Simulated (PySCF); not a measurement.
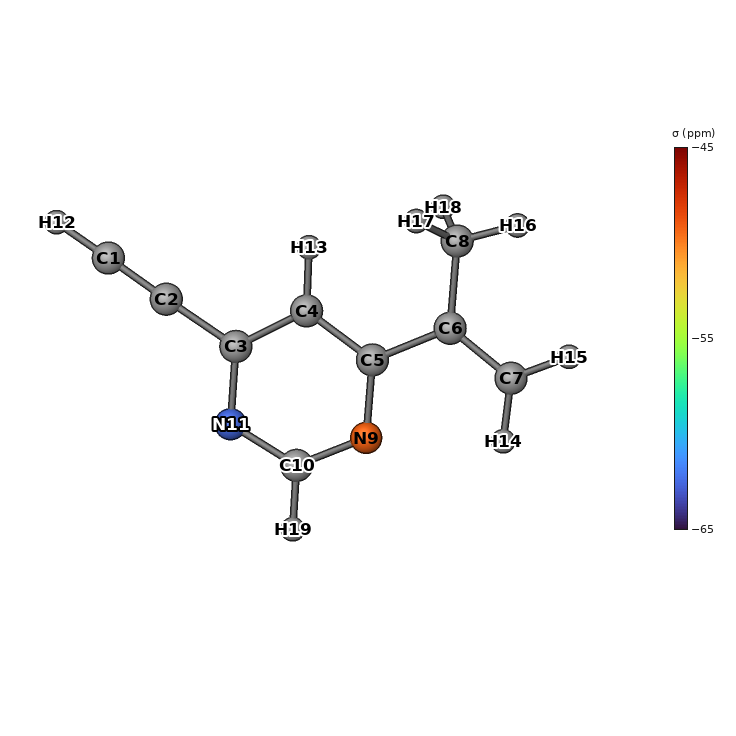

Atoms are coloured by their isotropic NMR shieldings (N only, the others grey). The geometry was computed by an optimisation with PBE0-D3(BJ)/def2-SVP. No frequency run is at hand to confirm it as a minimum. Method: GIAO PBE0/pcSseg-1 NMR shielding, non-relativistic, IEF-PCM benzene (PySCF 2.14.0).

List the isotropic NMR shieldings of the N atoms.

```csv
atom,σ (ppm)
N9,−49.3
N11,−62.4
```

Time and hardware: the PBE0/pcSseg-1 NMR shielding run behind this (19 atoms in its input) took 78 s of wall time on one thread (processor not recorded).
